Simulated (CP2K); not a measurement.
# Quinoline: bond lengths and angles

Quinoline (C₉H₇N), its geometry optimised with PBE in CP2K. Hydrogen atoms carry no label.

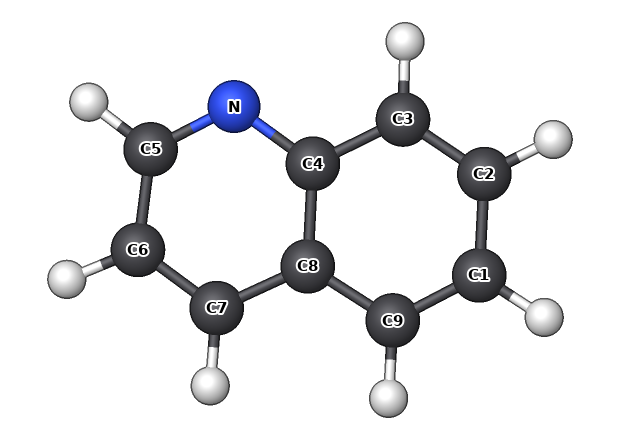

All atoms other than hydrogen lie in one plane, to within 0.01 Å. Among the bonds without hydrogen the shortest is an N–C bond with 1.325 Å, the longest a C–C bond with 1.436 Å.

| bond | length (Å) |
| --- | --- |
| C1–C2 | 1.417 |
| C1–C9 | 1.380 |
| C2–C3 | 1.380 |
| C3–C4 | 1.420 |
| C4–N | 1.370 |
| C4–C8 | 1.436 |
| N–C5 | 1.325 |
| C5–C6 | 1.418 |
| C6–C7 | 1.378 |
| C7–C8 | 1.418 |
| C8–C9 | 1.420 |

| angle | degrees |
| --- | --- |
| C2–C1–C9 | 120.4 |
| C1–C2–C3 | 120.6 |
| C2–C3–C4 | 120.4 |
| C3–C4–N | 118.4 |
| C3–C4–C8 | 119.0 |
| N–C4–C8 | 122.6 |
| C4–N–C5 | 117.4 |
| N–C5–C6 | 124.4 |
| C5–C6–C7 | 118.8 |
| C6–C7–C8 | 119.3 |
| C4–C8–C7 | 117.6 |
| C4–C8–C9 | 119.2 |
| C7–C8–C9 | 123.2 |
| C1–C9–C8 | 120.4 |

Measured cost: 10 min on 2 threads of Arm Neoverse V1, shared host (CP2K, relaxation, PBE, C9H7N, 17 atoms, basis TZV2P-MOLOPT).
